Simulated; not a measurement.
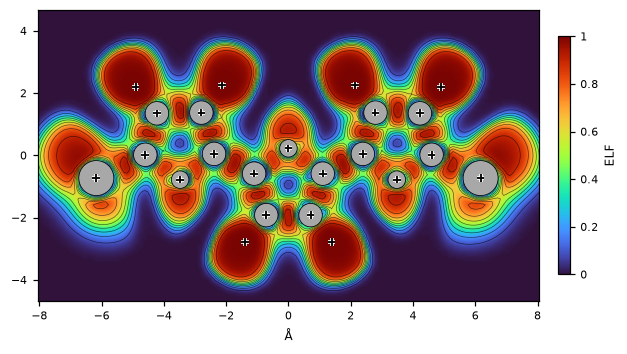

The electron localisation function on a plane through atoms (crosses mark nuclei in the plane; grey discs cover the cores).

The calculation used RKS PBE0-D4/def2-TZVP.

Candidates:
A. C$_{12}$H$_{8}$O$_{3}$S$_{2}$
B. Al$_{6}$As$_{6}$H$_{18}$
C. As$_{3}$H$_{12}$In$_{3}$

Q: Which system is this?

A: Candidate A: C$_{12}$H$_{8}$O$_{3}$S$_{2}$ on the plane of atoms C6, O16 and C9, which holds S, C, O and H. C–O (1.37 Å): the ELF peaks at about 0.90 between the atoms; a shared but strongly polarised pair. C–C (1.38 Å): the ELF peaks at about 0.95 between the atoms; a covalent bond.

Cost: 3 timed runs behind this (PBE0-D4/def2-TZVP single point) took 7 to 12 s of wall time each, on one NVIDIA H100 GPU, with 2 threads of AMD EPYC 7R13. Shared hosts and GPUs; development build.
